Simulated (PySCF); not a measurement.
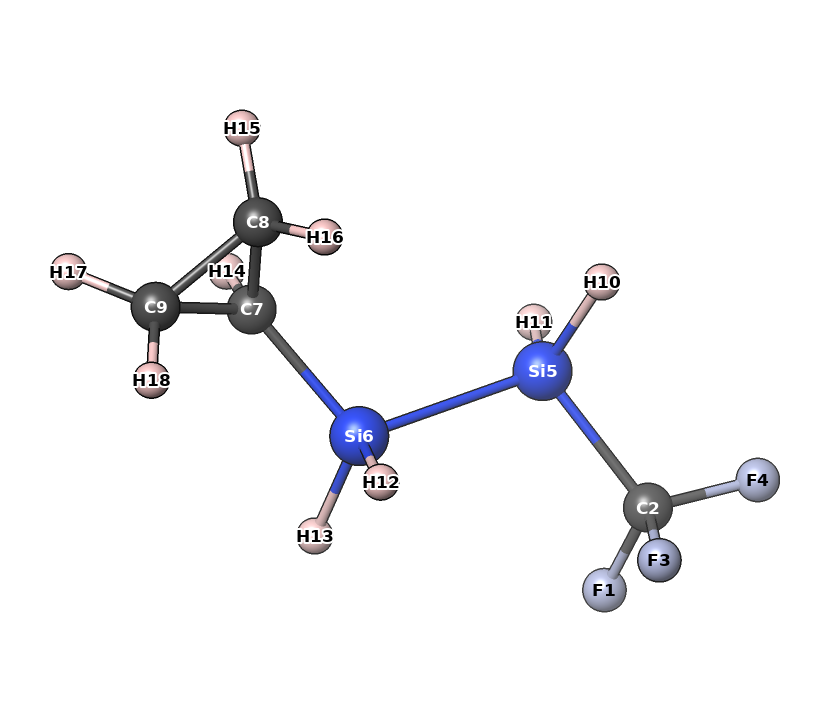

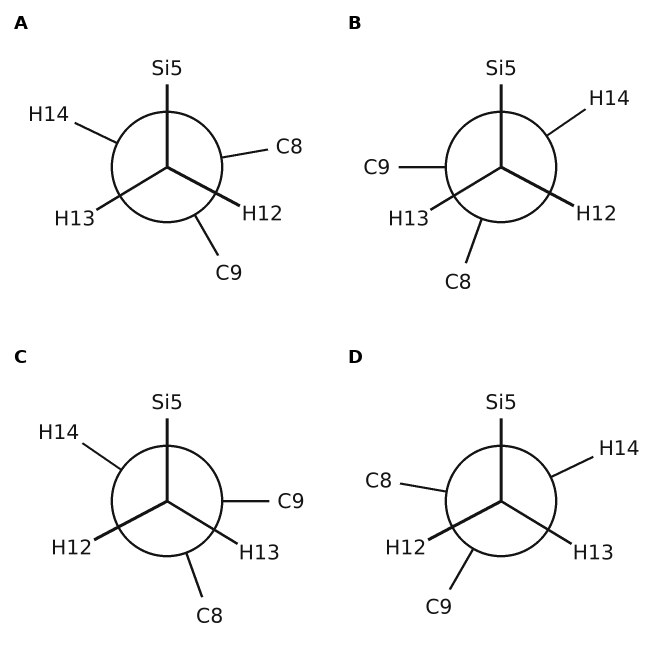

Depth is shown by fading: the farther an atom, the more it takes the colour of the background. Bonds that would overlap in a projection are set slightly apart. The computed structure is the end point of a PBE0-D3(BJ)/def2-SVP optimisation. No frequency run is at hand to confirm it as a minimum.

> Which Newman projection shows the view along Si6–C7, with Si6 in front?

D. The torsion angle Si5–Si6–C7–C8 is −80°, about perpendicular.

The PBE0-D3(BJ)/def2-SVP geometry optimisation behind this (18 atoms in its input) took 2.3 min on one thread of Arm Neoverse V2, with a peak memory of 0.76 GiB. The host was shared with other jobs.
